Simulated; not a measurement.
# Amorphous Si₀.₉₀Ge₀.₁₀: distribution of bond angles

Amorphous Si₀.₉₀Ge₀.₁₀ at 2.65 g/cm³. 94 atoms were held at 3500 K as a melt, then quenched to 700 K at 3 K/ps, with Tersoff's potential (1989); the structure is a snapshot at 700 K. The density is an input, not a result.

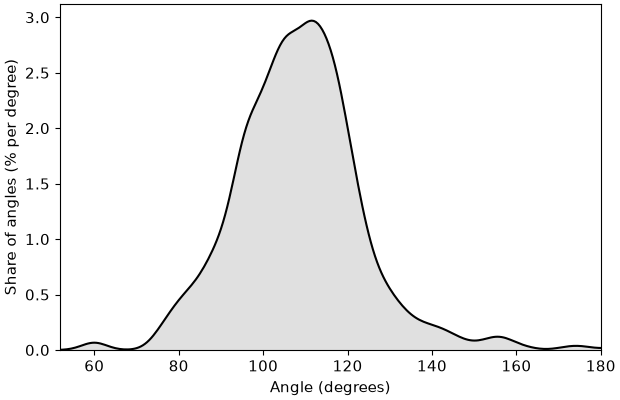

The bond angles average 108.4° with a standard deviation of 14.9°; 89 % of the atoms have four neighbours and 11 % five. The curve is smoothed by 3°.

Unless a measurement is named, the values are calculated.

The run (SCF, PBE, Si85Ge9, 94 atoms, k-mesh 1×1×1, cutoff 420 eV) took 11 s on 8 threads of Arm Neoverse V2, shared host.
